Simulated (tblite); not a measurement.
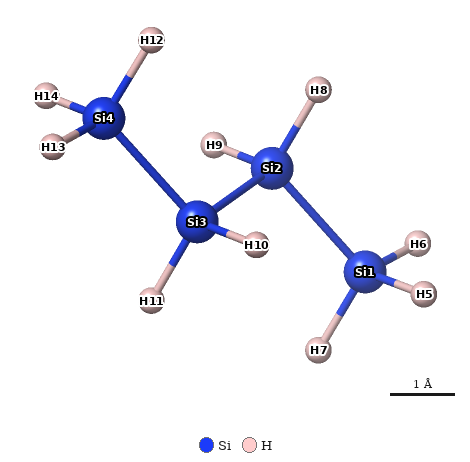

*The input geometry (ball-and-stick view, seen at a tilt; atoms are numbered from 1 in the order of the input).*

Bond lengths as drawn: H–Si 1.48 to 1.50 Å and Si–Si 2.28 to 2.30 Å.

## Run report: Si4H10, geometry relaxation

System: Si4H10, SMILES [SiH3][SiH2][SiH2][SiH3].
Method: GFN2-xTB geometry optimisation, gas phase (tblite 0.8.0).

**The input**
```
{"job": {"xc": "GFN2-xTB", "basis": "xTB", "kind": "relax"}, "charge": 0, "multiplicity": 1}
Si    -2.806500     0.153300     0.248500
Si    -0.796200    -0.801100    -0.251100
Si     0.799600     0.801600     0.167400
Si     2.813400    -0.149100    -0.335400
H     -2.857300     0.582600     1.680100
H     -3.926100    -0.811700     0.016500
H     -3.046800     1.349900    -0.614100
H     -0.539100    -1.995500     0.619900
H     -0.731600    -1.241100    -1.665700
H      0.731400     1.236400     1.593900
H      0.541400     1.998000    -0.694700
H      3.042800    -1.350300     0.534600
H      3.915100     0.812000    -0.086400
H      2.859400    -0.585500    -1.752700
```

The first line tells a small driver script what to run in tblite; the rest is the geometry in Å.

Run as:
```bash
OMP_NUM_THREADS=1 python <driver script> task.json out
```

**Log**
```
step      E/eV     max force
  0    -325.56421    0.816
  1    -325.60535    0.451
  2    -325.64599    0.389
  3    -325.65601    0.337
  4    -325.68475    0.254
  5    -325.69109    0.233
  6    -325.71323    0.283
  7    -325.72047    0.251
  8    -325.73298    0.198
  9    -325.73940    0.148
 10    -325.74315    0.100
 11    -325.74557    0.113
 12    -325.74878    0.143
 13    -325.75302    0.201
 14    -325.75761    0.179
 15    -325.76066    0.128
 16    -325.76223    0.098
 17    -325.76355    0.140
 18    -325.76573    0.203
 19    -325.76933    0.253
 20    -325.77378    0.228
 21    -325.77690    0.125
 22    -325.77815    0.070
 23    -325.77891    0.079
 24    -325.78007    0.106
 25    -325.78195    0.165
 26    -325.78447    0.188
 27    -325.78668    0.140
 28    -325.78799    0.093
 29    -325.78873    0.077
 30    -325.78922    0.049
 31    -325.78953    0.041
 32    -325.78974    0.035
 33    -325.78974    0.035
 34    -325.78983    0.026
 35    -325.79009    0.024
 36    -325.79014    0.026
 37    -325.79024    0.020
 38    -325.79029    0.016
 39    -325.79033    0.016
 40    -325.79034    0.009
 41    -325.79035    0.005
 42    -325.79035    0.006
 43    -325.79036    0.008
 44    -325.79037    0.012
 45    -325.79038    0.010
 46    -325.79038    0.005
 47    -325.79038    0.004
 48    -325.79038    0.003
```

**Trajectory as extended XYZ (Å, eV, eV/Å), 12 frames, from step=0 to step=48**
```
14
Properties=species:S:1:pos:R:3:forces:R:3 step=0 energy=-325.56421
Si   -2.8065    0.1533    0.2485   -0.8130   0.0220   0.0690
Si   -0.7962   -0.8011   -0.2511    0.0020  -0.2840   0.1530
Si    0.7996    0.8016    0.1674    0.0140   0.2790   0.0070
Si    2.8134   -0.1491   -0.3354    0.6150  -0.1600   0.1550
H    -2.8573    0.5826    1.6801   -0.0590  -0.1060  -0.5250
H    -3.9261   -0.8117    0.0165    0.2380   0.4510   0.1360
H    -3.0468    1.3499   -0.6141    0.0020  -0.3800   0.3530
H    -0.5391   -1.9955    0.6199   -0.0660   0.2820  -0.4130
H    -0.7316   -1.2411   -1.6657    0.0220  -0.0700   0.2770
H     0.7314    1.2364    1.5939   -0.0110   0.0290  -0.4210
H     0.5414    1.9980   -0.6947    0.0550  -0.2450   0.3840
H     3.0428   -1.3503    0.5346   -0.0030   0.4450  -0.4010
H     3.9151    0.8120   -0.0864   -0.0820  -0.3400  -0.1350
H     2.8594   -0.5855   -1.7527    0.0840   0.0770   0.3610
14
Properties=species:S:1:pos:R:3:forces:R:3 step=4 energy=-325.68475
Si   -2.8441    0.1409    0.2465   -0.1770  -0.1230  -0.0300
Si   -0.8202   -0.7841   -0.2346    0.1450  -0.1130  -0.0270
Si    0.8190    0.7859    0.1558   -0.1220   0.0660   0.0210
Si    2.8438   -0.1389   -0.3258    0.1670   0.0430   0.0600
H    -2.8748    0.5770    1.6329   -0.0840   0.0590   0.1870
H    -3.9485   -0.7795    0.0297   -0.2420  -0.0290   0.0100
H    -3.0585    1.3187   -0.5783   -0.1110   0.1570  -0.0990
H    -0.5440   -1.9829    0.5737   -0.0300  -0.0120  -0.0530
H    -0.7285   -1.2569   -1.6246   -0.0210  -0.0390   0.0270
H     0.7293    1.2514    1.5472    0.0180   0.0510  -0.0100
H     0.5461    1.9855   -0.6485    0.0200   0.0420   0.0360
H     3.0561   -1.3212    0.5007    0.1000  -0.0900   0.0550
H     3.9449    0.7828   -0.1017    0.2520   0.0310  -0.0150
H     2.8787   -0.5791   -1.7122    0.0860  -0.0430  -0.1630
14
Properties=species:S:1:pos:R:3:forces:R:3 step=8 energy=-325.73298
Si   -2.9020    0.1156    0.2415   -0.0400   0.1010   0.0430
Si   -0.8296   -0.7788   -0.2275   -0.1960   0.0260  -0.0050
Si    0.8275    0.7769    0.1481    0.1940   0.0120   0.0040
Si    2.9007   -0.1173   -0.3175    0.0340  -0.0470  -0.0650
H    -2.9183    0.5829    1.6370   -0.0750  -0.0820  -0.0810
H    -4.0532   -0.7697    0.0420    0.0100   0.0740   0.0210
H    -3.1033    1.3259   -0.5719   -0.0640  -0.1260   0.0260
H    -0.5526   -1.9961    0.5370   -0.0020  -0.0930   0.1470
H    -0.7317   -1.2847   -1.5990   -0.0300   0.0170  -0.1520
H     0.7325    1.2813    1.5212    0.0280  -0.0230   0.1430
H     0.5533    1.9997   -0.6122    0.0070   0.0600  -0.1340
H     3.1018   -1.3253    0.4933    0.0710   0.0800   0.0040
H     4.0508    0.7691   -0.1179   -0.0050  -0.0690  -0.0130
H     2.9235   -0.5800   -1.7133    0.0690   0.0700   0.0630
14
Properties=species:S:1:pos:R:3:forces:R:3 step=13 energy=-325.75302
Si   -2.9283    0.1125    0.2435    0.0000   0.0130   0.0060
Si   -0.8551   -0.7780   -0.2277    0.1990  -0.0140   0.0250
Si    0.8532    0.7775    0.1480   -0.1860   0.0140   0.0080
Si    2.9279   -0.1127   -0.3210    0.0080  -0.0100   0.0120
H    -2.9611    0.5668    1.6346   -0.0350  -0.0120   0.0500
H    -4.0951   -0.7458    0.0527   -0.0460  -0.0480  -0.0120
H    -3.1457    1.3077   -0.5732   -0.0410   0.0200  -0.0420
H    -0.5665   -2.0034    0.5530   -0.0720   0.1320  -0.0290
H    -0.7482   -1.2810   -1.6128   -0.0560   0.0640   0.0550
H     0.7478    1.2783    1.5359    0.0560  -0.0730  -0.0810
H     0.5664    2.0050   -0.6287    0.0690  -0.1250   0.0210
H     3.1444   -1.3089    0.4962    0.0380  -0.0060   0.0300
H     4.0950    0.7459   -0.1276    0.0340   0.0390   0.0120
H     2.9645   -0.5644   -1.7125    0.0330   0.0070  -0.0550
14
Properties=species:S:1:pos:R:3:forces:R:3 step=17 energy=-325.76355
Si   -2.9406    0.1076    0.2437   -0.0590   0.0080   0.0050
Si   -0.8503   -0.7695   -0.2242   -0.1210   0.0630   0.0100
Si    0.8504    0.7693    0.1467    0.1240  -0.0610  -0.0250
Si    2.9417   -0.1073   -0.3214    0.0470  -0.0100  -0.0070
H    -2.9976    0.5521    1.6397    0.0060   0.0060   0.0060
H    -4.1241   -0.7353    0.0582    0.0350  -0.0680  -0.0220
H    -3.1826    1.2956   -0.5805    0.0080   0.0120  -0.0030
H    -0.5894   -1.9855    0.5631   -0.0140  -0.0010   0.0230
H    -0.7711   -1.2632   -1.6105   -0.0190   0.0230   0.0100
H     0.7697    1.2606    1.5332    0.0200  -0.0190  -0.0030
H     0.5883    1.9862   -0.6400    0.0160  -0.0080  -0.0170
H     3.1810   -1.2960    0.5029   -0.0060  -0.0120   0.0000
H     4.1245    0.7355   -0.1319   -0.0330   0.0670   0.0200
H     2.9993   -0.5506   -1.7182   -0.0050  -0.0020   0.0040
14
Properties=species:S:1:pos:R:3:forces:R:3 step=21 energy=-325.77690
Si   -2.9920    0.1161    0.2507    0.0640  -0.0990  -0.0410
Si   -0.8820   -0.7293   -0.2090   -0.1020  -0.0640  -0.0210
Si    0.8871    0.7314    0.1328    0.0320  -0.0040  -0.0070
Si    2.9899   -0.1121   -0.3275    0.0010   0.0240   0.0360
H    -3.0434    0.5356    1.6531   -0.0480   0.0540   0.0020
H    -4.1465   -0.7693    0.0498    0.0740   0.0100  -0.0030
H    -3.2287    1.2886   -0.5944   -0.0470   0.0430   0.0380
H    -0.6348   -1.9472    0.5855   -0.0200   0.0090  -0.0220
H    -0.8174   -1.2210   -1.5993   -0.0150   0.0040   0.0450
H     0.8156    1.2187    1.5192    0.0200   0.0270   0.0300
H     0.6338    1.9430   -0.6616    0.0140   0.0530  -0.0130
H     3.2277   -1.2885    0.5144    0.0380  -0.0250  -0.0440
H     4.1460    0.7678   -0.1237   -0.0520   0.0140   0.0040
H     3.0440   -0.5343   -1.7290    0.0430  -0.0460  -0.0050
14
Properties=species:S:1:pos:R:3:forces:R:3 step=26 energy=-325.78447
Si   -3.0004    0.1116    0.2492   -0.0850   0.1360   0.0550
Si   -0.9041   -0.7254   -0.2044    0.1510   0.1100   0.0210
Si    0.8938    0.7197    0.1265    0.0040   0.0150   0.0100
Si    3.0070   -0.1154   -0.3267   -0.0580  -0.0210  -0.0360
H    -3.0827    0.5494    1.6476   -0.0150  -0.0040  -0.0240
H    -4.1323   -0.7919    0.0412   -0.0150  -0.0460  -0.0160
H    -3.2667    1.2955   -0.5763   -0.0130  -0.0210   0.0190
H    -0.6628   -1.9368    0.5892    0.0040  -0.0900   0.0360
H    -0.8448   -1.2089   -1.5893   -0.0060  -0.0520  -0.0830
H     0.8445    1.2113    1.5181   -0.0020  -0.0010  -0.0510
H     0.6616    1.9408   -0.6704    0.0070  -0.0330   0.0390
H     3.2661   -1.2989    0.4998    0.0310   0.0100  -0.0200
H     4.1371    0.7953   -0.1158   -0.0350  -0.0050   0.0070
H     3.0831   -0.5469   -1.7281    0.0300   0.0010   0.0430
14
Properties=species:S:1:pos:R:3:forces:R:3 step=30 energy=-325.78922
Si   -3.0204    0.1213    0.2541    0.0270  -0.0140  -0.0050
Si   -0.9074   -0.7082   -0.1976   -0.0250  -0.0330  -0.0110
Si    0.9059    0.7086    0.1214    0.0340  -0.0080  -0.0030
Si    3.0190   -0.1208   -0.3299    0.0060  -0.0160  -0.0010
H    -3.1216    0.5579    1.6473   -0.0180   0.0030   0.0460
H    -4.1246   -0.8172    0.0320    0.0130   0.0080  -0.0010
H    -3.3050    1.3002   -0.5654   -0.0230   0.0240  -0.0310
H    -0.6895   -1.9323    0.5980    0.0060   0.0230  -0.0310
H    -0.8720   -1.1998   -1.5886    0.0120  -0.0060   0.0300
H     0.8717    1.2005    1.5101   -0.0140   0.0180   0.0020
H     0.6889    1.9297   -0.6753   -0.0110   0.0070   0.0140
H     3.3058   -1.3032    0.4883    0.0120   0.0130   0.0060
H     4.1257    0.8168   -0.1081   -0.0300  -0.0190   0.0030
H     3.1229   -0.5540   -1.7256    0.0110   0.0020  -0.0180
14
Properties=species:S:1:pos:R:3:forces:R:3 step=34 energy=-325.78983
Si   -3.0193    0.1229    0.2547    0.0070   0.0190   0.0070
Si   -0.9071   -0.7087   -0.1981   -0.0120  -0.0010   0.0000
Si    0.9086    0.7081    0.1212   -0.0200  -0.0070   0.0020
Si    3.0181   -0.1229   -0.3307    0.0110  -0.0200  -0.0130
H    -3.1253    0.5596    1.6499   -0.0100  -0.0100   0.0060
H    -4.1212   -0.8185    0.0310    0.0150   0.0110   0.0010
H    -3.3090    1.3025   -0.5658   -0.0100  -0.0080  -0.0080
H    -0.6898   -1.9327    0.5958    0.0080   0.0110  -0.0180
H    -0.8720   -1.2018   -1.5874    0.0100  -0.0070   0.0130
H     0.8714    1.2026    1.5091   -0.0090   0.0100   0.0020
H     0.6890    1.9303   -0.6731   -0.0070   0.0030   0.0080
H     3.3093   -1.3030    0.4869    0.0100  -0.0070   0.0190
H     4.1202    0.8165   -0.1071    0.0000   0.0060   0.0070
H     3.1264   -0.5553   -1.7259    0.0060   0.0000  -0.0250
14
Properties=species:S:1:pos:R:3:forces:R:3 step=39 energy=-325.79033
Si   -3.0186    0.1272    0.2565    0.0010   0.0110   0.0030
Si   -0.9092   -0.7069   -0.1982    0.0140  -0.0080   0.0000
Si    0.9084    0.7064    0.1215   -0.0040   0.0020  -0.0010
Si    3.0188   -0.1272   -0.3333    0.0020  -0.0070  -0.0040
H    -3.1284    0.5577    1.6534   -0.0040   0.0020  -0.0020
H    -4.1171   -0.8159    0.0313   -0.0050  -0.0080  -0.0020
H    -3.3124    1.3021   -0.5691   -0.0030   0.0020   0.0030
H    -0.6872   -1.9319    0.5921    0.0000   0.0050  -0.0030
H    -0.8691   -1.2044   -1.5854    0.0000   0.0010   0.0010
H     0.8685    1.2051    1.5083   -0.0010  -0.0010  -0.0010
H     0.6866    1.9302   -0.6701   -0.0010  -0.0020   0.0020
H     3.3124   -1.3037    0.4907    0.0020   0.0040  -0.0070
H     4.1177    0.8161   -0.1058   -0.0050  -0.0010  -0.0010
H     3.1289   -0.5552   -1.7314    0.0040   0.0000   0.0110
14
Properties=species:S:1:pos:R:3:forces:R:3 step=43 energy=-325.79036
Si   -3.0184    0.1280    0.2568    0.0000  -0.0040  -0.0020
Si   -0.9082   -0.7072   -0.1982   -0.0070   0.0040   0.0000
Si    0.9083    0.7064    0.1215    0.0030   0.0000   0.0000
Si    3.0186   -0.1278   -0.3335   -0.0030   0.0030   0.0030
H    -3.1293    0.5581    1.6536   -0.0020   0.0020  -0.0020
H    -4.1169   -0.8164    0.0312    0.0060   0.0020   0.0000
H    -3.3133    1.3026   -0.5688   -0.0020   0.0010   0.0030
H    -0.6869   -1.9316    0.5918    0.0020  -0.0030   0.0030
H    -0.8688   -1.2045   -1.5852    0.0010   0.0000  -0.0020
H     0.8682    1.2051    1.5081    0.0000  -0.0010   0.0010
H     0.6863    1.9301   -0.6698   -0.0010   0.0010  -0.0010
H     3.3131   -1.3037    0.4901    0.0030  -0.0040  -0.0010
H     4.1167    0.8159   -0.1058   -0.0010   0.0030   0.0000
H     3.1298   -0.5555   -1.7308    0.0030  -0.0040  -0.0030
14
Properties=species:S:1:pos:R:3:forces:R:3 step=48 energy=-325.79038
Si   -3.0182    0.1284    0.2568   -0.0020   0.0010   0.0010
Si   -0.9085   -0.7069   -0.1982    0.0010  -0.0010   0.0000
Si    0.9082    0.7064    0.1213    0.0000  -0.0010  -0.0010
Si    3.0182   -0.1283   -0.3335    0.0030  -0.0010  -0.0010
H    -3.1311    0.5593    1.6531    0.0000   0.0000   0.0010
H    -4.1153   -0.8169    0.0310   -0.0010  -0.0030  -0.0010
H    -3.3150    1.3035   -0.5675    0.0000   0.0010  -0.0010
H    -0.6863   -1.9315    0.5920   -0.0010   0.0020   0.0000
H    -0.8683   -1.2045   -1.5854   -0.0010   0.0010   0.0010
H     0.8678    1.2048    1.5081    0.0010  -0.0010   0.0000
H     0.6858    1.9303   -0.6697    0.0010   0.0000   0.0000
H     3.3147   -1.3048    0.4889    0.0000   0.0000   0.0000
H     4.1153    0.8168   -0.1056   -0.0010   0.0020   0.0010
H     3.1318   -0.5569   -1.7306    0.0000   0.0000   0.0000
```

**Key numbers**

| quantity | value |
| --- | --- |
| outcome | converged |
| total energy | −325.7904 eV |
| hardware | 1 CPU thread, shared host |
| peak memory | 0.18 GiB |

The GFN2-xTB geometry optimisation behind this (14 atoms in its input) took 0.33 s on one thread of Intel Xeon Platinum 8488C. The machine was shared with other jobs.
